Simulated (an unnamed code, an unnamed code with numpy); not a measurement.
# MgSnP2 (invented, CuAu-ordered zincblende type): photoexcited carriers and the lattice, part 2 of 2

Aim: how do the phonons, stress and gap of MgSnP2 (invented, CuAu-ordered zincblende type) respond when electrons are lifted over the gap? The cell was relaxed beforehand at this level; its volume lies 2.7 % over that of the starting entry.

unnamed code; DFT PBEsol, scalar-relativistic, plane waves, PAW.

So far, gap on the ground-state mesh (eV): step 2 (tighter thresholds) 0.567; step 3 (ground state, excited electrons 0 e/cell) 0.567. The relaxed cell has a = 4.071, c = 5.963 Å (conventional setting).

### 5. Self-consistent run, excited carriers

input.yaml

```yaml
crystal:
  lattice:
    - [4.0709169427, 0.0, 0.0]
    - [0.0, 4.0709169427, 0.0]
    - [0.0, 0.0, 5.963172128]
  atoms:
    - { symbol: Mg, position: [0.0, 0.0, 0.0] }
    - { symbol: Sn, position: [0.5, 0.5, 0.5] }
    - { symbol: P, position: [0.0, 0.5, 0.2480076947] }
    - { symbol: P, position: [0.5, 0.0, 0.7519923053] }
kpoints:
  mp_grid: { grid: [8, 8, 6] }
hamiltonian:
  xc: pbesol
scf:
  occupations: { method: fermi_dirac, width: 0.05, conduction_electrons: 0.04 }
  n_extra_bands: 10
output:
  forces: true
  stress: true
  eigenvalues: true
  populations: true
```

Started as:

```sh
$ dft run input.yaml --threads 4 --pin off --max-ram 8192MiB --backend cpu --events-out ev --progress --plain --runs-dir out
```

Numbers of over 12 decimals in the logs are rounded to 6 here.

Log:

```text
[...]
Crystal: 4 atoms, lattice volume = 98.824 Å³
Basis set: ecut = 420 eV, 1923 PW (Γ), exchange–correlation on 60×60×80 points (8 copies of the dense FFT grid, shifted against one another)
Bands: 28, of which v1, the nominal top of the filled ones, is band 17 counted from 1 (16 counted from 0)
Symmetry: 8 space group operations
[...]
k-points: 60 of 384 (time reversal used)
[...]
k-point 2: bands = [... 13 lower, 3.6450, 3.8106, 5.2493, 5.2493, 7.1853, 7.6804, 9.4742, 10.0646, ... 7 higher]
  k-point 59: bands = [... 13 lower, 2.9180, 2.9538, 2.9538, 3.5064, 9.1171, 9.4493, 9.4493, 10.7714, ... 7 higher]
--- Löwdin populations: 4 sites ---
  site symbol       q [e]
     0     Mg      8.6399
     1     Sn     13.4762
     2      P      5.8383
     3      P      5.8383
  spilling = 0.006100 (of n_electrons = 34.000000)
[key lines of the parts left out:]
SCF converged after 9 iterations
Free energy (F): -9342.947378 eV
Fermi energy:    6.198782 (holes 5.671612, electrons 6.725953) eV
P = ⅓ Tr σ = 0.1850 GPa (1.850 kbar)
```

Elapsed: 4.5 s, on 4 threads of Arm Neoverse V2, shared host; peak memory 0.49 GiB; 17 s of CPU time.

### 6. Phonons, excited electrons 0.04 e/cell

input.yaml, as its differences from that of step 5:

```diff
@@ -18,5 +18,5 @@
 output:
-  forces: true
-  stress: true
   eigenvalues: true
-  populations: true
+phonons:
+  method: fd
+  supercell: [1, 1, 1]
```

Log:

```text
[...]
Crystal: 4 atoms, lattice volume = 98.824 Å³
Basis set: ecut = 420 eV, 1923 PW (Γ), exchange–correlation on 60×60×80 points (8 copies of the dense FFT grid, shifted against one another)
Bands: 28, of which v1, the nominal top of the filled ones, is band 17 counted from 1 (16 counted from 0)
Symmetry: 8 space group operations
k-points: 60 of 384 (time reversal used)
[...]
k-point 2: bands = [... 13 lower, 3.6450, 3.8106, 5.2493, 5.2493, 7.1853, 7.6804, 9.4742, 10.0646, ... 7 higher]
  k-point 59: bands = [... 13 lower, 2.9180, 2.9538, 2.9538, 3.5065, 9.1171, 9.4493, 9.4493, 10.7714, ... 7 higher]
[...]
ASR residual: 1.027e-3 → 0.000e0 eV/Å²; symmetrization residual: 3.105e-4 eV/Å²
  largest component of a force at the reference: 3.6e-3 eV/Å
  ASR residual per site (eV/Å²): 1.03e-3 7.36e-4 1.76e-4 1.76e-4
[...]
[key lines of the parts left out:]
SCF converged after 12 iterations
Free energy (F): -9342.947378 eV
Fermi energy:    6.198796 (holes 5.671635, electrons 6.725958) eV
```

Run time: 36 s. Hardware: 4 threads; peak memory 0.79 GiB; 2.4 min of CPU time.

### 7. Self-consistent run, excited carriers

input.yaml, the sections that differ from step 6:

```yaml
scf:
  occupations: { method: fermi_dirac, width: 0.05, conduction_electrons: 0.16 }
  n_extra_bands: 10
output:
  forces: true
  stress: true
  eigenvalues: true
  populations: true
# crystal, kpoints, hamiltonian: as in step 6
# phonons: removed
```

Log:

```text
[...]
Crystal: 4 atoms, lattice volume = 98.824 Å³
Basis set: ecut = 420 eV, 1923 PW (Γ), exchange–correlation on 60×60×80 points (8 copies of the dense FFT grid, shifted against one another)
Bands: 28, of which v1, the nominal top of the filled ones, is band 17 counted from 1 (16 counted from 0)
Symmetry: 8 space group operations
[...]
k-points: 60 of 384 (time reversal used)
[...]
k-point 2: bands = [... 13 lower, 3.6426, 3.8008, 5.2114, 5.2114, 7.1953, 7.6927, 9.4497, 10.0340, ... 7 higher]
  k-point 59: bands = [... 13 lower, 2.8682, 2.9488, 2.9488, 3.4626, 9.1149, 9.4426, 9.4426, 10.7775, ... 7 higher]
--- Löwdin populations: 4 sites ---
  site symbol       q [e]
     0     Mg      8.6412
     1     Sn     13.5047
     2      P      5.8206
     3      P      5.8206
  spilling = 0.006262 (of n_electrons = 34.000000)
[key lines of the parts left out:]
SCF converged after 9 iterations
Free energy (F): -9342.793455 eV
Fermi energy:    6.228236 (holes 5.493857, electrons 6.962615) eV
P = ⅓ Tr σ = 0.6884 GPa (6.884 kbar)
```

Wall time 4.5 s (4 threads); peak memory 0.49 GiB; 17 s of CPU time.

### 8. Phonons, excited electrons 0.16 e/cell

input.yaml, as its differences from that of step 7:

```diff
@@ -18,5 +18,5 @@
 output:
-  forces: true
-  stress: true
   eigenvalues: true
-  populations: true
+phonons:
+  method: fd
+  supercell: [1, 1, 1]
```

Log:

```text
[...]
Crystal: 4 atoms, lattice volume = 98.824 Å³
Basis set: ecut = 420 eV, 1923 PW (Γ), exchange–correlation on 60×60×80 points (8 copies of the dense FFT grid, shifted against one another)
Bands: 28, of which v1, the nominal top of the filled ones, is band 17 counted from 1 (16 counted from 0)
Symmetry: 8 space group operations
k-points: 60 of 384 (time reversal used)
[...]
k-point 2: bands = [... 13 lower, 3.6427, 3.8008, 5.2115, 5.2115, 7.1953, 7.6927, 9.4497, 10.0341, ... 7 higher]
  k-point 59: bands = [... 13 lower, 2.8682, 2.9488, 2.9488, 3.4626, 9.1149, 9.4426, 9.4426, 10.7775, ... 7 higher]
[...]
ASR residual: 2.292e-4 → 0.000e0 eV/Å²; symmetrization residual: 1.015e-4 eV/Å²
  largest component of a force at the reference: 1.1e-2 eV/Å
  ASR residual per site (eV/Å²): 1.99e-4 2.29e-4 1.40e-4 1.40e-4
[...]
[key lines of the parts left out:]
SCF converged after 12 iterations
Free energy (F): -9342.793455 eV
Fermi energy:    6.228256 (holes 5.493880, electrons 6.962633) eV
```

Elapsed: 36 s, on 4 threads; peak memory 0.79 GiB.

### 9. Self-consistent run, excited carriers

input.yaml, the sections that differ from step 8:

```yaml
scf:
  occupations: { method: fermi_dirac, width: 0.05, conduction_electrons: 0.4 }
  n_extra_bands: 10
output:
  forces: true
  stress: true
  eigenvalues: true
  populations: true
# crystal, kpoints, hamiltonian: as in step 8
# phonons: removed
```

Log:

```text
[...]
Crystal: 4 atoms, lattice volume = 98.824 Å³
Basis set: ecut = 420 eV, 1923 PW (Γ), exchange–correlation on 60×60×80 points (8 copies of the dense FFT grid, shifted against one another)
Bands: 28, of which v1, the nominal top of the filled ones, is band 17 counted from 1 (16 counted from 0)
Symmetry: 8 space group operations
[...]
k-points: 60 of 384 (time reversal used)
[...]
k-point 2: bands = [... 13 lower, 3.6292, 3.7667, 5.1325, 5.1325, 7.2071, 7.7036, 9.3984, 9.9739, ... 7 higher]
  k-point 59: bands = [... 13 lower, 2.7684, 2.9267, 2.9267, 3.3712, 9.1088, 9.4207, 9.4207, 10.7901, ... 7 higher]
--- Löwdin populations: 4 sites ---
  site symbol       q [e]
     0     Mg      8.6416
     1     Sn     13.5639
     2      P      5.7810
     3      P      5.7810
  spilling = 0.006838 (of n_electrons = 34.000000)
[key lines of the parts left out:]
SCF converged after 9 iterations
Free energy (F): -9342.374661 eV
Fermi energy:    6.250019 (holes 5.264105, electrons 7.235933) eV
P = ⅓ Tr σ = 1.4137 GPa (14.137 kbar)
```

The job ended after 4.7 s (4 threads; peak memory 0.49 GiB).

### 10. Phonons, excited electrons 0.4 e/cell

input.yaml, as its differences from that of step 9:

```diff
@@ -18,5 +18,5 @@
 output:
-  forces: true
-  stress: true
   eigenvalues: true
-  populations: true
+phonons:
+  method: fd
+  supercell: [1, 1, 1]
```

Log:

```text
[...]
Crystal: 4 atoms, lattice volume = 98.824 Å³
Basis set: ecut = 420 eV, 1923 PW (Γ), exchange–correlation on 60×60×80 points (8 copies of the dense FFT grid, shifted against one another)
Bands: 28, of which v1, the nominal top of the filled ones, is band 17 counted from 1 (16 counted from 0)
Symmetry: 8 space group operations
k-points: 60 of 384 (time reversal used)
[...]
k-point 2: bands = [... 13 lower, 3.6292, 3.7667, 5.1325, 5.1325, 7.2072, 7.7036, 9.3984, 9.9739, ... 7 higher]
  k-point 59: bands = [... 13 lower, 2.7684, 2.9267, 2.9267, 3.3712, 9.1088, 9.4207, 9.4207, 10.7901, ... 7 higher]
[...]
ASR residual: 2.332e-4 → 0.000e0 eV/Å²; symmetrization residual: 1.923e-4 eV/Å²
  largest component of a force at the reference: 2.1e-3 eV/Å
  ASR residual per site (eV/Å²): 1.32e-4 2.33e-4 7.88e-5 7.88e-5
[...]
[key lines of the parts left out:]
SCF converged after 12 iterations
Free energy (F): -9342.374661 eV
Fermi energy:    6.250026 (holes 5.264101, electrons 7.235950) eV
```

The job ended after 36 s (4 threads; peak memory 0.79 GiB; 2.4 min of CPU time).

### 11. The series

This step: DFT PBEsol, scalar-relativistic, plane waves, PAW (unnamed code with numpy post-processing).

At the cell of the ground state; adiabatic phonons, no LO-TO term. Series, by row:

```csv
x electrons a cell held in the conduction bands (e/cell),carriers (cm^-3),pressure change (GPa),gap between the band sets (eV),Fermi level - valence top (eV),largest force component (eV/Å),highest Γ mode (cm⁻¹),lowest optical Γ mode (cm⁻¹),lowest mode off Γ (cm⁻¹)
0,0,-0.001,0.5671,-,3.00e-4,355.3,84.3,-
0.04,4.05e20,0.183,0.5802,-,0.0036,353.2,84.7,-
0.16,1.62e21,0.687,0.6209,-,0.0106,344.9,81.8,-
0.4,4.05e21,1.412,0.6942,-,0.0021,325.9,67.7,-
```

Frequency against x electrons a cell held in the conduction bands:

```csv
x electrons a cell held in the conduction bands (e/cell),highest Γ mode (cm⁻¹),lowest optical Γ mode (cm⁻¹)
0.000,355,84.3
0.040,353,84.7
0.160,345,81.8
0.400,326,67.7
```

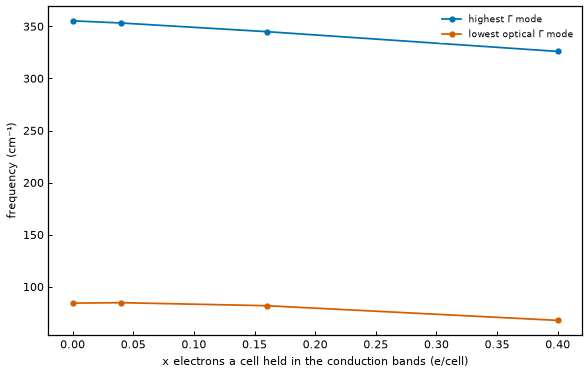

Frequency against x electrons a cell held in the conduction bands.

### 12. Outcome

- x electrons a cell held in the conduction bands (e/cell), first and last: 0 and 0.4
- carriers (cm^-3), first and last: 0 and 4.05e21
- pressure change (GPa), first and last: -0.001 and 1.412
- gap between the band sets (eV), first and last: 0.5671 and 0.6942
- largest force component (eV/Å), first and last: 3.00e-4 and 0.0021
- highest Γ mode (cm⁻¹), first and last: 355.3 and 325.9
- lowest optical Γ mode (cm⁻¹), first and last: 84.3 and 67.7

**Reading.** With 0.4 excited electrons a cell the highest zone-centre frequency falls by 8.3 %. The highest zone-centre frequency goes from 355 to 326 cm⁻¹ at the last point. At the last point the carriers raise the mean pressure on the clamped cell by 1.4 GPa. Frequencies are ranked by size, not followed by pattern, so where modes cross a single mode can soften far more than these figures show. In the members of the series only the zone centre was solved for the phonons. The ions stay at their ground-state places. The gap column is the Kohn–Sham value and leaves out the change in screened exchange among the carriers. Electrons and holes keep separate Fermi levels, as after a light pulse and before recombination. Spin–orbit coupling is left out, which can shift and split bands of the heavier elements. The structure was built on a prototype and is not known to exist; its stability against other structures was not tested.

[Launcher and loader lines and one remark on files are left out of these logs.]

[Logs are printed without paths, hosts, clocks, repeated set-up lines and the standing remarks that a program may print on its own settings, such as how far it seeks lower states.]

[Hosts, paths, dates, database ids (printed as entryN), source tags and the programs' standing remarks are cut or masked in the printed files.]
